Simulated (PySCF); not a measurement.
**Run report: C₅H₁₂O, NMR shielding calculation**

System: C₅H₁₂O.
Method: GIAO WP04/pcSseg-1 NMR shielding, non-relativistic, IEF-PCM chloroform (PySCF 2.14.0).

The geometry comes from this level: PBE0-D3(BJ)/def2-SVP. Figures and captions count atoms from 1; the log counts them from 0 in places.

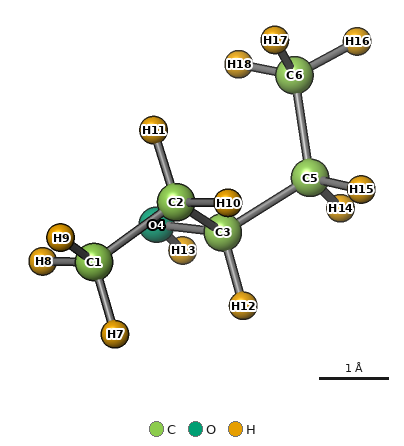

**Figure 1.** The structure as given in the input (ball-and-stick view, seen at a tilt; atoms are numbered from 1 in the order of the input). Bond lengths as drawn: C–C 1.52 to 1.53 Å, C–H 1.10 to 1.11 Å, C–O 1.41 Å and H–O 0.96 Å.

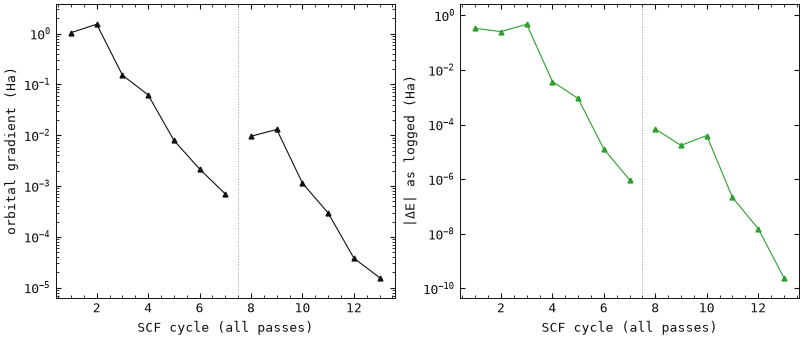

**Figure 2.** Convergence of the self-consistent field: orbital gradient and size of the energy change against the SCF cycle. The dotted line marks the change from a coarse to the final integration grid. The first 7 cycles use a coarse grid, the final grid takes over at cycle 8, and the field converges after 13 cycles in all.

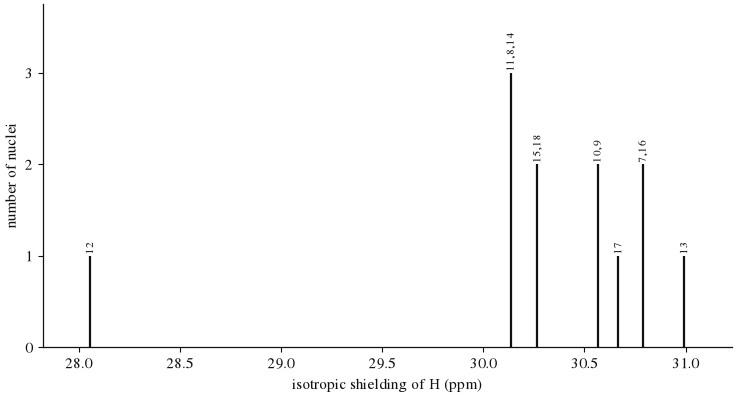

**Figure 3.** Isotropic shieldings of the hydrogen nuclei in this fixed geometry, labelled by atom number; shielding grows to the right, so chemical shift grows to the left. The least shielded is H12 (28.1 ppm), the most shielded H13 (31.0 ppm).

These pictures come from the run below.

Input file
```
{"job": {"xc": "WP04", "basis": "pcSseg-1", "solvent": "chloroform", "kind": "nmr", "pop": false}, "charge": 0, "multiplicity": 1}
C      2.426298     0.349806    -0.261366
C      0.935071     0.636553    -0.311299
C      0.085782    -0.624952    -0.314710
O      0.357940    -1.311467     0.889697
C     -1.412513    -0.360613    -0.476070
C     -2.030355     0.467081     0.639904
H      2.752750    -0.226774    -1.142126
H      2.670253    -0.240893     0.632990
H      3.014720     1.279163    -0.233246
H      0.683680     1.225816    -1.209174
H      0.647294     1.248952     0.558969
H      0.410568    -1.241434    -1.180594
H     -0.088215    -2.163532     0.856122
H     -1.921736    -1.340428    -0.531032
H     -1.584057     0.116056    -1.456665
H     -3.126716     0.498918     0.554069
H     -1.669019     1.506342     0.627955
H     -1.773898     0.037425     1.619689
```

The first line tells a small driver script what to run in PySCF; the rest is the geometry in Å.

Run as:
```bash
OMP_NUM_THREADS=1 python <driver script> task.json out
```

The program's output
```
coarse grid: 13960 points
cycle   1  E = -279.4430743643  dE =  3.331e-01  |g| = 1.049e+00  |ddm| = 3.561e+00
cycle   2  E = -279.1889845080  dE =  2.541e-01  |g| = 1.532e+00  |ddm| = 2.034e+00
cycle   3  E = -279.6592833370  dE = -4.703e-01  |g| = 1.523e-01  |ddm| = 1.442e+00
cycle   4  E = -279.6630562010  dE = -3.773e-03  |g| = 6.227e-02  |ddm| = 1.420e-01
cycle   5  E = -279.6639589120  dE = -9.027e-04  |g| = 7.952e-03  |ddm| = 5.048e-02
cycle   6  E = -279.6639715263  dE = -1.261e-05  |g| = 2.166e-03  |ddm| = 7.633e-03
cycle   7  E = -279.6639724865  dE = -9.603e-07  |g| = 6.979e-04  |ddm| = 1.917e-03
final grid: 131712 points
cycle   8  E = -279.7340772318  dE = -6.870e-05  |g| = 9.578e-03  |ddm| = 3.515e-02
cycle   9  E = -279.7340598893  dE =  1.734e-05  |g| = 1.300e-02  |ddm| = 1.644e-02
cycle  10  E = -279.7340994425  dE = -3.955e-05  |g| = 1.139e-03  |ddm| = 9.463e-03
cycle  11  E = -279.7340996568  dE = -2.143e-07  |g| = 2.938e-04  |ddm| = 9.078e-04
cycle  12  E = -279.7340996724  dE = -1.559e-08  |g| = 3.791e-05  |ddm| = 2.137e-04
cycle  13  E = -279.7340996727  dE = -2.482e-10  |g| = 1.573e-05  |ddm| = 4.167e-05
converged SCF energy = -279.7340996727

GIAO shielding tensors (ppm)
atom      isotropic    diamagn.    paramagn.     s11        s22        s33       span
  0 C      157.422     245.856     -88.435    145.069    155.478    171.718     26.649
  1 C      142.420     250.454    -108.034    128.737    142.353    156.172     27.434
  2 C       96.681     247.376    -150.695     77.109     92.092    120.843     43.733
  3 O      277.469     394.686    -117.217    233.497    253.863    345.046    111.549
  4 C      137.628     249.807    -112.179    125.571    132.263    155.050     29.478
  5 C      162.860     248.035     -85.174    155.418    162.278    170.886     15.468
  6 H       30.765      29.066       1.699     26.966     28.645     36.684      9.718
  7 H       30.144      29.920       0.224     25.434     30.041     34.957      9.523
  8 H       30.567      27.558       3.009     26.371     28.088     37.243     10.872
  9 H       30.563      32.806      -2.243     25.483     30.802     35.404      9.920
 10 H       30.117      33.855      -3.738     25.202     31.265     33.885      8.683
 11 H       28.056      33.225      -5.169     25.734     26.810     31.626      5.892
 12 H       30.994      33.493      -2.499     22.594     26.746     43.642     21.049
 13 H       30.147      31.342      -1.195     25.916     29.148     35.377      9.461
 14 H       30.246      31.980      -1.734     26.751     28.699     35.289      8.538
 15 H       30.813      27.689       3.124     26.635     28.147     37.658     11.023
 16 H       30.668      31.537      -0.869     25.995     30.212     35.798      9.803
 17 H       30.289      31.217      -0.928     25.804     30.210     34.853      9.048
```

Key numbers

- outcome: converged
- total energy: −279.734100 hartree
- HOMO: −8.78 eV
- LUMO: −0.15 eV
- dipole moment: 1.87 D
- isotropic shielding, C: 96.7 to 162.9 ppm
- isotropic shielding, O: 277.5 ppm
- isotropic shielding, H: 28.1 to 31.0 ppm
- hardware: 1 CPU thread, shared host
- wall time: 26 s
- peak memory: 1 GiB

Hardware: one thread of Arm Neoverse N1. The machine was shared with other jobs.
